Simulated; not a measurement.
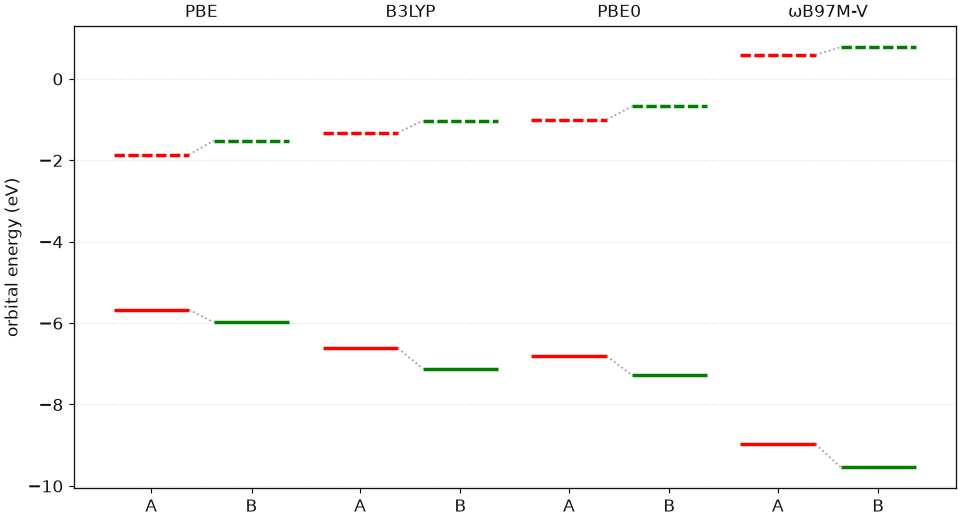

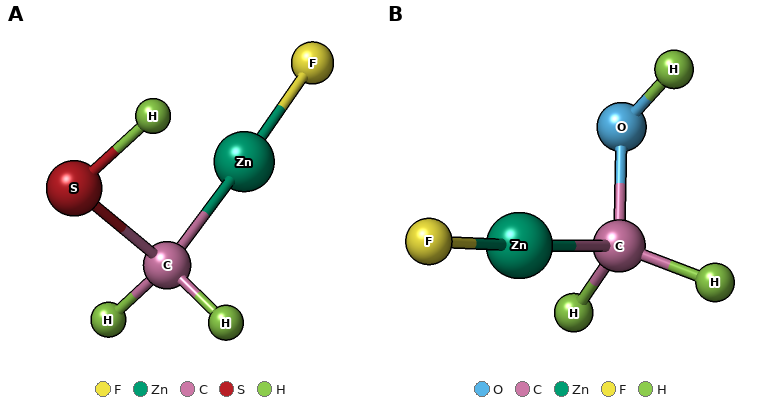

One change: A, CH₃FSZn (SMILES [F][Zn][CH2]S), becomes B, CH₃FOZn (SMILES O[CH2][Zn][F]). SH on C is replaced by OH. HOMO (solid) and LUMO (dashed) computed in def2-TZVPP at PBE0-D4/def2-TZVP geometries, both minima by their frequencies, gas phase. Empty levels above zero depend strongly on the basis.

Question: What does the change do to HOMO and LUMO?

Answer: PBE: the HOMO falls by 0.31 eV, the LUMO rises by 0.35 eV, and the separation goes from 3.81 to 4.47 eV. B3LYP: the HOMO falls by 0.50 eV, the LUMO rises by 0.30 eV, and the separation goes from 5.29 to 6.09 eV. PBE0: the HOMO falls by 0.46 eV, the LUMO rises by 0.33 eV, and the separation goes from 5.81 to 6.60 eV. ωB97M-V: the HOMO falls by 0.56 eV, the LUMO rises by 0.19 eV, and the separation goes from 9.56 to 10.32 eV.

Question: Do the functionals agree on the effect?

Answer: They agree on the direction for both levels; the HOMO shift lies between −0.56 and −0.31 eV and the LUMO shift between 0.19 and 0.35 eV, while the separations themselves differ by up to 5.9 eV between functionals.

Note: one conformer of each flexible molecule.
